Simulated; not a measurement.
## Electronic structure of BF4HSi in real space

Input file:

```
crystal:
  periodic: [false, false, false]
  atoms:
    - {symbol: B, position_ang: [0.810723, -0.035304, -0.200129]}
    - {symbol: F, position_ang: [1.054750, 0.536610, 0.960852]}
    - {symbol: F, position_ang: [-0.864588, 0.875297, -2.512423]}
    - {symbol: F, position_ang: [0.747219, 2.683862, -1.585261]}
    - {symbol: F, position_ang: [1.682268, 0.700966, -2.971665]}
    - {symbol: Si, position_ang: [0.590016, 1.105168, -1.857663]}
    - {symbol: H, position_ang: [0.726048, -1.239300, -0.233135]}
basis:
  gaussian:
    orbitals: def2-TZVPD
hamiltonian:
  xc: {name: PBE0}
output: {forces: true, orbitals: {seedname: orbitals}}
```

Launched as:

```sh
dft run input.yaml --threads 1 --pin off --max-ram 2610MiB --events-out events.jsonl --progress --plain --runs-dir runs
```

Geometry: B3LYP-D3(BJ)/def2-SVP.

Level of theory: isolated molecule in a Gaussian basis; Kohn-Sham density functional theory, functional PBE0.

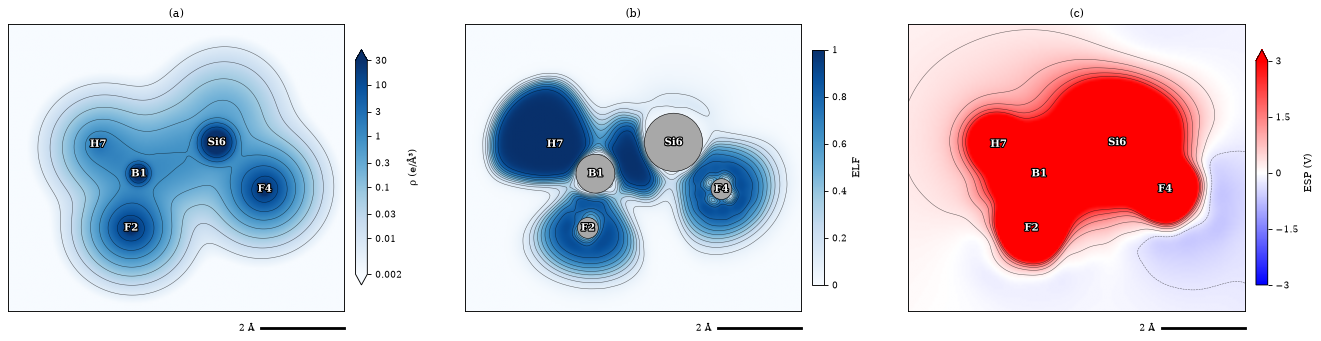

Figure 1. (a) electron density; (b) electron localisation function; (c) electrostatic potential on the plane of atoms Si6, B1 and H7. Grey discs cover the atomic cores in the ELF map.

Q: Describe what can be read from this map.

A:
- The plane passes through B, F, Si and H nuclei.
- B–F (1.32 Å): ρ at the midpoint is about 2.2 e/Å³; the ELF peaks at about 0.85 between the atoms (a polar covalent bond).
- Si–F (1.61 Å): the density is about 1.2 e/Å³ at the midpoint; the ELF peaks at about 0.85 in the valence shell of F, 0.7 Å from its nucleus, and is about 0.55 at the midpoint.
- Si–B (2.02 Å): the density is about 0.86 e/Å³ at the midpoint; the ELF peaks at about 1 between the atoms: a covalent bond.
- B–H (1.21 Å): ρ is about 1.3 e/Å³ halfway; the ELF climbs to about 1 towards the hydrogen, as it does in any bond to H; an ordinary covalent bond to hydrogen.
- The ELF also peaks beside F2 and F4, away from the bonds: lone-pair regions.
- In this plane, outside the dense part of the molecule, the potential is most negative (−0.7 V) near F4.

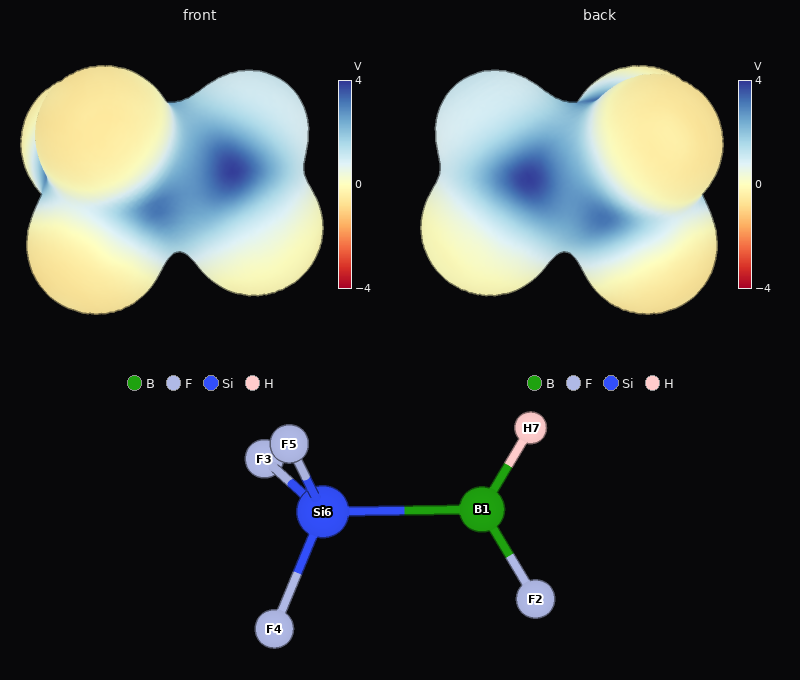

Figure 2. The electrostatic potential painted on the density surface at 0.004 e/bohr³, seen from the front and from behind; red is negative and blue positive. The bare structure is drawn below in the same view.

Q: Where is the surface potential most negative and most positive?

A: The most negative region (about −0.6 V, or −14 kcal/mol for a unit charge) lies over F3, F4 and F5, the most positive (about +3.7 V, or +85 kcal/mol for a unit charge) over B1.

Q: How polar is the molecule by this calculation?

A: Its dipole moment is 1.84 D.

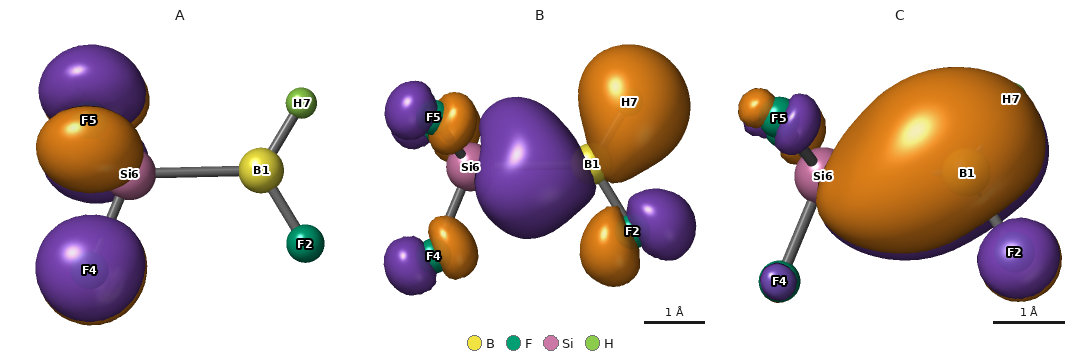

Figure 3. Three frontier orbitals at ±0.1 Å⁻³ᐟ² (orange and purple are the two phases), in no order.

Q: Which picture is the HOMO−1, the HOMO and the LUMO?

A: A is the HOMO−1 (−12.19 eV). It lies mainly on F4 (about 35 %), F3 (about 30 %) and F5 (about 30 %); largely a combination of lone pairs on F4, F3 and F5. B is the HOMO (−9.37 eV). It lies mainly on B1 (about 30 %), Si6 (about 25 %), F2 (about 15 %) and H7 (about 15 %). C is the LUMO (−2.69 eV). By Hirshfeld shares it lies mainly on B1 (about 55 %), Si6 (about 20 %), F2 (about 10 %) and H7 (about 5 %).

Q: What is the HOMO–LUMO gap?

A: 6.68 eV between the orbital energies.

Time and hardware: the run behind this (7 atoms in its input) took 33 s (wall time) on one thread of AMD EPYC (Zen 3). The host was shared with other jobs. The program was a development build.
